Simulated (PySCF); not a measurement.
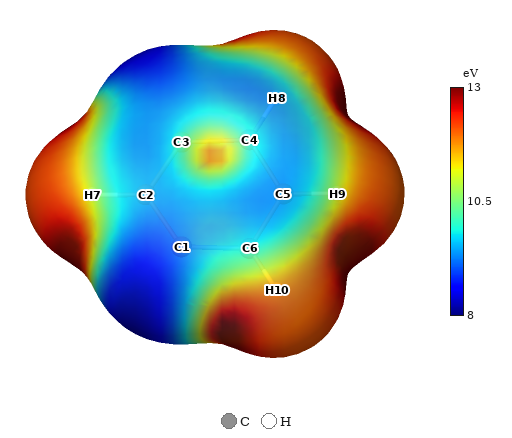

*C6H4, triplet, SMILES `[c]1c[c]ccc1`. Average local ionisation energy on the surface of electron density 0.001 a.u.*

Level of theory: B3LYP/def2-SVP (PySCF), at a geometry from GFN2-xTB. No frequency check shows the geometry to be a minimum. The stability of the open-shell solution wasn't checked. GFN2-xTB doesn't know the spin state, so this open-shell geometry is rough.

Where are the most loosely bound electrons on this surface?

Answer. The lowest value is 8.2 eV, 2.0 Å from C3, and at like points elsewhere. Further minima include 9.3 eV, off the molecular plane, over C4 (2.0 Å), and at like points elsewhere. For comparison, the highest occupied orbital lies at −6.4 eV.

What volume does the surface enclose, and what is the dipole moment?

Answer. About 110 Å³; the dipole moment is 0.8 D.

The PySCF run took 13 s on 1 thread of Intel(R) Xeon(R) Platinum 8488C (Sapphire Rapids), with other jobs on the host, peak memory 0.44 GiB.
